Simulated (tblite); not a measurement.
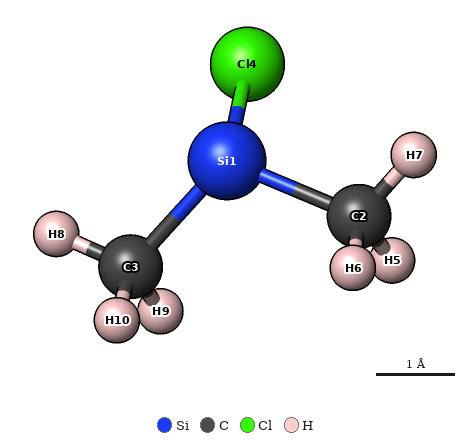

Fig. 1: The structure (ball-and-stick view, seen at a tilt; atoms are numbered from 1 in the order of the input).

**C2H6ClSi: frequency calculation**

The run: frequency calculation of C2H6ClSi, multiplicity 2. Method and program: GFN2-xTB harmonic vibrations, gas phase (tblite 0.8.0).

### Input
```
{"job": {"kind": "ir", "xc": "GFN2-xTB", "basis": "xTB"}, "charge": 0, "multiplicity": 2}
Si    -0.404625    -0.004874     0.283134
C     -0.709903     1.135594    -1.212840
C     -1.550178    -1.527554     0.274540
Cl    -0.774310     1.068179     1.999562
H     -1.742236     1.483155    -1.219212
H     -0.526251     0.618497    -2.149175
H     -0.067535     2.010622    -1.181895
H     -1.379007    -2.158042     1.141892
H     -2.593626    -1.215264     0.294079
H     -1.398664    -2.132696    -0.613533
```

The first line tells a small driver script what to run in tblite; the rest is the geometry in Å.

Launched with:
```bash
OMP_NUM_THREADS=1 python <driver script> task.json out
```

### Output
```
mode    cm-1     km/mol
  1     109.5      0.04
  2     116.8      0.11
  3     154.3      3.79
  4     157.2      2.54
  5     202.4      4.24
  6     434.5     58.24
  7     681.9     43.39
  8     750.0     34.35
  9     795.6      0.58
 10     822.7     69.23
 11     847.8    170.48
 12     852.8     78.78
 13    1355.0      9.61
 14    1363.5      3.27
 15    1469.4      0.68
 16    1472.9      0.67
 17    1477.6      2.38
 18    1482.6      1.92
 19    2990.8      1.01
 20    2994.6     35.51
 21    3045.0     20.77
 22    3047.1      7.54
 23    3050.8      0.14
 24    3053.8     35.60
ZPE 195.761  H(298)-E 216.326  G(298)-E 112.831 kJ/mol  S 347.13 J/(mol K)
```

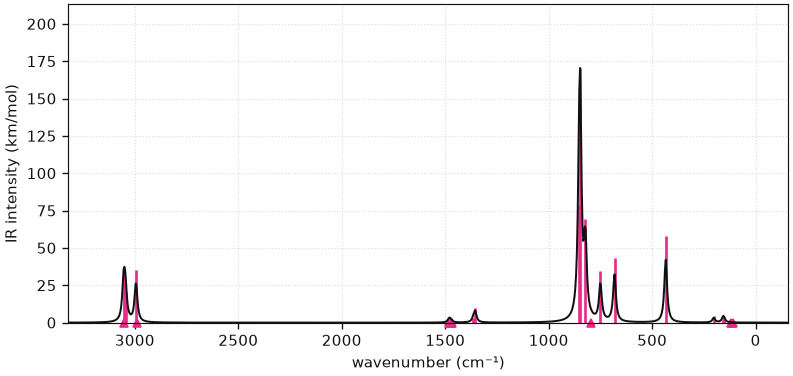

Fig. 2: Harmonic infrared spectrum, unscaled: sticks (degenerate modes added up, dark ones marked on the axis) with a Lorentzian envelope of 16 cm⁻¹ full width, scaled to the tallest stick. 24 modes from 110 to 3054 cm⁻¹, none imaginary. The strongest line is at 848 cm⁻¹ (170 km/mol).

### Summary

```csv
quantity,value
outcome,converged
total energy,−369.9278 eV
zero-point energy,46.7880 kcal/mol
hardware,"1 CPU thread, shared host"
peak memory,0.31 GiB
```

Cost: the GFN2-xTB harmonic vibrations run behind this (10 atoms in its input) took 0.21 s (wall time) on one thread of Arm Neoverse V2. The machine was shared with other jobs.
